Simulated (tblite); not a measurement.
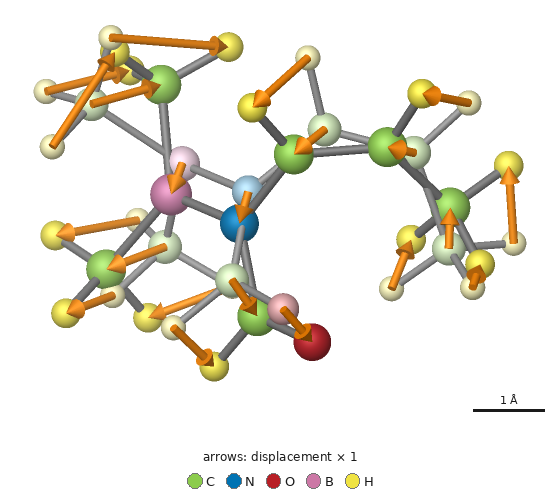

A relaxation of C6H12BNO. The starting structure is drawn faded, the final one solid; orange arrows show the displacements, at their true length. The two geometries are superimposed by the best rigid fit.

A ball-and-stick model, seen at a tilt.

Level of theory: tblite 0.8.0, GFN2-xTB geometry optimisation, gas phase. 

### Atoms of which element are displaced furthest, and by how much?

Hydrogen: up to 1.93 Å, against 1.16 Å for carbon.

### Describe the change and its energy.

The largest move after the best rigid fit is that of an H atom, 1.93 Å. Largest moves by element: H 1.93 Å, C 1.16 Å, O 0.73 Å, B 0.50 Å, N 0.47 Å. Some distances before and after: B–N 1.522 → 1.428 Å, C–O 1.266 → 1.203 Å, C–N 1.424 → 1.372 Å, C–H 1.131 → 1.089 Å. Bond angles that change, for instance: N–C–H 123.2° → 112.3°, B–C–H 103.6° → 112.2°, C–N–C 123.7° → 115.3°. Over 139 geometry steps the energy falls by 1.476 eV.

Time and hardware: the GFN2-xTB geometry optimisation behind this (21 atoms in its input) needed 0.87 s on one thread of Arm Neoverse V2, with a peak memory of 0.18 GiB. The host was shared with other jobs.
